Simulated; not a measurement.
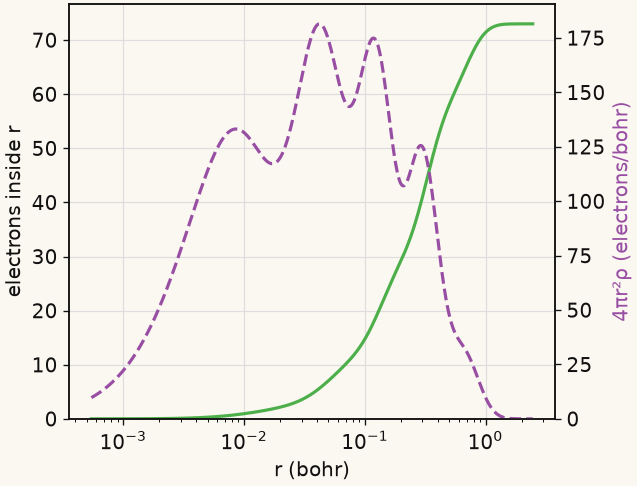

U¹⁹⁺ (Z = 92, 73 electrons) in the configuration [Xe] 4f14 5d5 (high spin). The calculation used the in-house radial solver at this level: scalar-relativistic Kohn-Sham, Slater X-alpha with alpha = 1.018, spin-polarised, spherical densities, finite nucleus.

The plot shows the number of electrons inside radius r (solid) and the radial density 4πr²ρ (dashed).

Read the plot.

Answer. The count levels off at 73 electrons. Half of them lie within 0.264 bohr, 90 % within 0.707 bohr and 99 % within 1.12 bohr. The radial density has minima at 0.0172, 0.0743 and 0.209 bohr, where the count stands at 1.8, 10.8 and 30.2; these part the shells that the density resolves.

Timing: the run behind this took 0.32 s on one thread (processor not recorded).
